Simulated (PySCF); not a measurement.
# One shape, several levels: Mg2H2Br2 ((HMg-mu-Br)2)

We compute a comparison of 6 runs (HF/STO-3G, HF/3-21G, HF/def2-SVP, PBE0/6-31G*, PBE0/def2-SVP, B3LYP/6-31G*) of Mg2H2Br2 ((HMg-mu-Br)2). 

The results are computed with PySCF 2.14.0.

**1. The structure to begin with**

Mg2H2Br2 has 6 atoms, charge 0, and is taken as a singlet. The shape comes from GFN2-xTB, which is rough for such elements, and wasn't checked as a minimum.

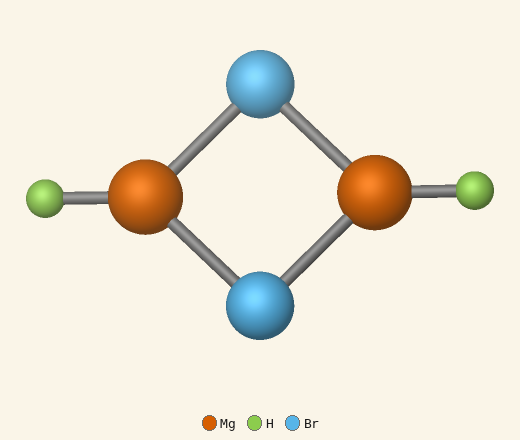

The structure, seen from a chosen angle (magnesium orange, hydrogen green, bromine blue).

**2. Energy and gradient at HF/STO-3G (run 1)**

File job.py:

```python
import pyscf.grad
from pyscf import gto, scf

mol = gto.M(
    atom='''
Mg    -2.028772    -0.119922     2.705672
H     -3.775654    -0.208002     5.076560
Br     1.137445    -3.096316     0.721781
Mg     2.019286     0.112382    -2.712211
H      3.820346     0.236291    -5.044983
Br    -1.172670     3.075586    -0.746839
''',
    verbose=4,
    charge=0,
    basis='sto-3g',
    unit='bohr',
    max_memory=1860,
)

mf = scf.RHF(mol)
mf.conv_tol = 1e-10
mf.kernel()
if not mf.converged:
    mf = mf.newton().run(mf.mo_coeff, mf.mo_occ)

energy = mf.e_tot
print(f'total energy: {energy:.8f} hartree')
grad = mf.Gradients().kernel()
dip = mf.dip_moment()
pop, q = mf.mulliken_pop()
```

The run is started by

```
$ OMP_NUM_THREADS=1 python job.py
```

Standard output:

```text
PySCF version 2.14.0

[... 56 lines left out ...]
converged SCF energy = -5484.9594527757
total energy: -5484.95945278 hartree
[... 12 lines left out ...]
Dipole moment(X, Y, Z, Debye): -0.03498, -0.03101, -0.02675
[... 63 lines left out ...]
charge of    5Br =     -0.51847
```

It took 3.9 s on 1 thread of Arm Neoverse V2, shared host; peak memory 0.13 GiB.

**3. Energy and forces at HF/3-21G (run 2)**

File calc.py:

```python
from pyscf import gto

system = gto.Mole()
system.atom = '''
Mg      -1.073580      -0.063460       1.431780
H       -1.997990      -0.110070       2.686400
Br       0.601910      -1.638500       0.381950
Mg       1.068560       0.059470      -1.435240
H        2.021640       0.125040      -2.669690
Br      -0.620550       1.627530      -0.395210
'''
system.verbose = 4
system.max_memory = 1860
system.basis = '3-21g'
system.charge = 0
system.build()

myscf = system.RHF()
myscf.conv_tol = 1e-10
myscf.kernel()
if not myscf.converged:
    myscf = myscf.newton().run(myscf.mo_coeff, myscf.mo_occ)

energy = myscf.e_tot
print('Final energy', energy)
grad = myscf.nuc_grad_method().kernel()
dip = myscf.dip_moment()
pop, q = myscf.mulliken_pop()
```

The run is started by

```
$ OMP_NUM_THREADS=1 python calc.py
```

Standard output:

```text
PySCF version 2.14.0

[... 56 lines left out ...]
converged SCF energy = -5518.35870241567
Final energy -5518.358702415667
[... 12 lines left out ...]
Dipole moment(X, Y, Z, Debye): -0.04079, -0.03388, -0.03094
[... 81 lines left out ...]
charge of    5Br =     -0.50595
```

Wall time 3.6 s (1 thread of Arm Neoverse V2, shared host); peak memory 0.15 GiB.

Runs 3 to 4 aren't shown in full; the table further down has their settings and results.

**4. Energy and gradient at PBE0/def2-SVP (run 5)**

File run.py:

```python
import pyscf.grad
from pyscf import gto, dft

system = gto.M(
    atom='''
Mg      -1.073580      -0.063460       1.431780
H       -1.997990      -0.110070       2.686400
Br       0.601910      -1.638500       0.381950
Mg       1.068560       0.059470      -1.435240
H        2.021640       0.125040      -2.669690
Br      -0.620550       1.627530      -0.395210
''',
    basis='def2-svp',
    verbose=3,
    max_memory=1860,
)

myscf = dft.RKS(system)
myscf.xc = 'pbe0'
myscf.conv_tol = 1e-10
myscf.grids.level = 5
myscf.kernel()
if not myscf.converged:
    myscf = myscf.newton().run(myscf.mo_coeff, myscf.mo_occ)

energy = myscf.e_tot
print('E = %.10f Eh' % energy)
grad = myscf.Gradients().kernel()
myscf.analyze()
```

The run is started by

```
$ OMP_NUM_THREADS=1 python run.py
```

Standard output:

```text
converged SCF energy = -5548.25070314646
[... 16 lines left out ...]
MO #6   energy= -56.4264704382836  occ= 2
[... 12 lines left out ...]
MO #19  energy= -6.58838786011124  occ= 2
[... 12 lines left out ...]
MO #32  energy= -2.67552431185152  occ= 2
[... 12 lines left out ...]
MO #45  energy= -0.328774720375016 occ= 2
[... 12 lines left out ...]
MO #58  energy= 0.119101972801134  occ= 0
[... 12 lines left out ...]
MO #71  energy= 0.294299764363632  occ= 0
[... 12 lines left out ...]
MO #84  energy= 0.658126406645537  occ= 0
[... 12 lines left out ...]
MO #97  energy= 1.65504151087728   occ= 0
[... 12 lines left out ...]
MO #110 energy= 3.64583058708518   occ= 0
[... 7 lines left out ...]
Dipole moment(X, Y, Z, Debye): -0.04053, -0.03225, -0.03087
```

It took 34 s on 1 thread of Arm Neoverse V2, shared host; peak memory 1.1 GiB.

**5. Energy and gradient at B3LYP/6-31G(d) (Cartesian functions) (run 6)**

File calc.py:

```python
import pyscf.grad
from pyscf import gto, dft

molecule = gto.M(
    atom='''
Mg    -1.073580    -0.063460     1.431780
H     -1.997990    -0.110070     2.686400
Br     0.601910    -1.638500     0.381950
Mg     1.068560     0.059470    -1.435240
H      2.021640     0.125040    -2.669690
Br    -0.620550     1.627530    -0.395210
''',
    verbose=4,
    basis='6-31g*',
    max_memory=1860,
    cart=True,
)

mf = dft.RKS(molecule, xc='b3lyp')
mf.conv_tol = 1e-10
mf.grids.level = 5
mf.kernel()
if not mf.converged:
    mf = mf.newton().run(mf.mo_coeff, mf.mo_occ)

etot = mf.e_tot
print(f'total energy: {etot:.8f} hartree')
grad = mf.Gradients().kernel()
mf.analyze()
```

The run is started by

```
$ OMP_NUM_THREADS=1 python calc.py
```

Standard output:

```text
PySCF version 2.14.0

[... 94 lines left out ...]
DFT Exchange-Correlation Energy =     -216.527818105197639
[... 15 lines left out ...]
MO #14  energy= -8.71180486549641  occ= 2
[... 13 lines left out ...]
MO #28  energy= -2.62847100128356  occ= 2
[... 13 lines left out ...]
MO #42  energy= -0.378056920025438 occ= 2
[... 13 lines left out ...]
MO #56  energy= 0.0776365543616123 occ= 0
[... 13 lines left out ...]
MO #70  energy= 0.297259042926772  occ= 0
[... 13 lines left out ...]
MO #84  energy= 0.643468785178621  occ= 0
[... 13 lines left out ...]
MO #98  energy= 1.84850147335603   occ= 0
[... 13 lines left out ...]
MO #112 energy= 90.4365183566099   occ= 0
[... 121 lines left out ...]
Dipole moment(X, Y, Z, Debye): -0.04055, -0.03221, -0.03067
```

Run time: 54 s. Hardware: 1 thread of Arm Neoverse V2, shared host; peak memory 1.1 GiB.

**6. All runs side by side**

| run | level | integration grid | Cartesian functions | energy (Eh) | dipole moment (D) | HOMO energy (eV) | LUMO energy (eV) | wall time |
| --- | --- | --- | --- | --- | --- | --- | --- | --- |
| 1 | HF/STO-3G | – | no | -5484.959453 | 0.05 | -7.87 | 9.87 | 3.9 s |
| 2 | HF/3-21G | – | no | -5518.358702 | 0.06 | -10.90 | 1.46 | 3.6 s |
| 3 | HF/def2-SVP | – | no | -5544.613041 | 0.07 | -10.87 | 1.46 | 12 s |
| 4 | PBE0/6-31G* (spherical functions) | 5 | no | -5548.369312 | 0.06 | -7.93 | -0.70 | 52 s |
| 5 | PBE0/def2-SVP | 5 | no | -5548.250703 | 0.06 | -7.90 | -0.72 | 34 s |
| 6 | B3LYP/6-31G* (Cartesian functions) | 5 | yes | -5549.297783 | 0.06 | -7.73 | -0.93 | 54 s |

**7. What came out**

| quantity | value |
| --- | --- |
| run 6: total energy | -5549.29778 Eh |
| run 6: dipole moment | 0.06 D |
| run 6: HOMO energy | -7.73 eV |
| run 6: LUMO energy | -0.93 eV |
| run 6: HOMO–LUMO gap | 6.80 eV |
| run 6: largest force on an atom | 1.706 eV/Å |

The dipole moment (its size) runs from 0.05 D (HF/STO-3G) to 0.07 D (HF/def2-SVP). The HOMO–LUMO gap runs from 6.80 eV (B3LYP/6-31G*) to 17.74 eV (HF/STO-3G). The two ends differ in method and basis. Totals of different functionals can't be ranked against each other. In run 1 the basis is minimal, so the values are rough. All runs together took 2.7 min, the longest 54 s.
